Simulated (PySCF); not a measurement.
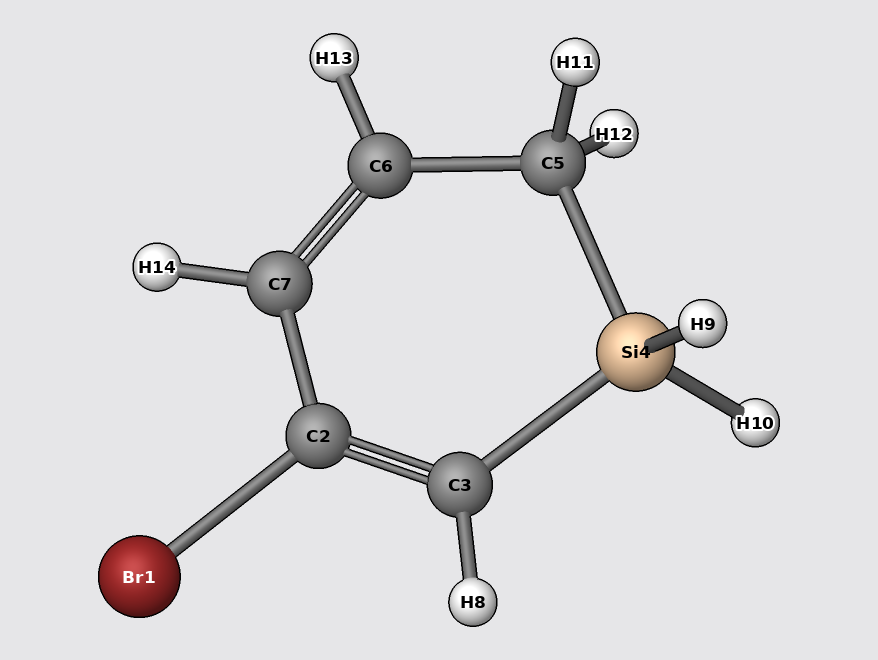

The questions are on isotropic NMR shieldings of the H atoms. The geometry was computed by an optimisation with GFN2-xTB. No frequency run is at hand to confirm it as a minimum. Properties computed with GIAO PBE0/pcSseg-1 NMR shielding, non-relativistic, gas phase (PySCF 2.14.0).

Give the isotropic NMR shieldings of the H atoms atom by atom.

```
atom  σ (ppm)
  H8    25.44
  H9    27.00
 H10    27.00
 H11    29.97
 H12    29.97
 H13    25.47
 H14    25.68
```

The geometry is semi-empirical. Around Br, Si such bond lengths and angles can be off by a tenth of an ångström or more and by several degrees, and values that hang on the shape move with them.

The PBE0/pcSseg-1 NMR shielding run behind this (14 atoms in its input) took 41 s of wall time on one thread of Arm Neoverse V1, with a peak memory of 0.77 GiB. The host was shared with other jobs.
